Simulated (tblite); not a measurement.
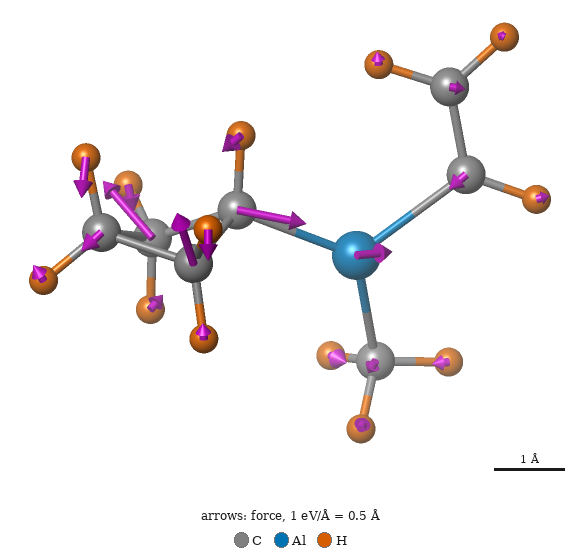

Starting geometry of C7H13Al with the computed forces as purple arrows. Style: ball-and-stick. Shown at a tilt.

Computed with GFN2-xTB geometry optimisation, gas phase in tblite 0.8.0. 

Q: What follows when this structure is relaxed?

A: It isn't relaxed: the largest force vector, on a C atom, is 2.40 eV/Å. The final displacements have little in common with the starting forces (cosine between the two patterns 0.16). After 156 geometry steps the energy has fallen by 66.6 kJ/mol. The atom that moves furthest after the best rigid fit is an H atom (0.82 Å). By element the largest moves are H 0.82 Å, C 0.35 Å, Al 0.26 Å. Among the contacts that change: Al–C 1.955 → 2.015 Å, C–C 1.509 → 1.555 Å, C–H 1.120 → 1.090 Å, C–C 1.529 → 1.557 Å. Bond angles that change, for instance: H–C–H 116.4° → 108.5°, C–C–H 115.8° → 108.7°, C–Al–C 125.9° → 118.9°. Among other motions, torsion angles change about Al–C by about 30°, Al–C by about 25°. The run took 1.4 s on 1 thread of Arm Neoverse V1 (shared host).
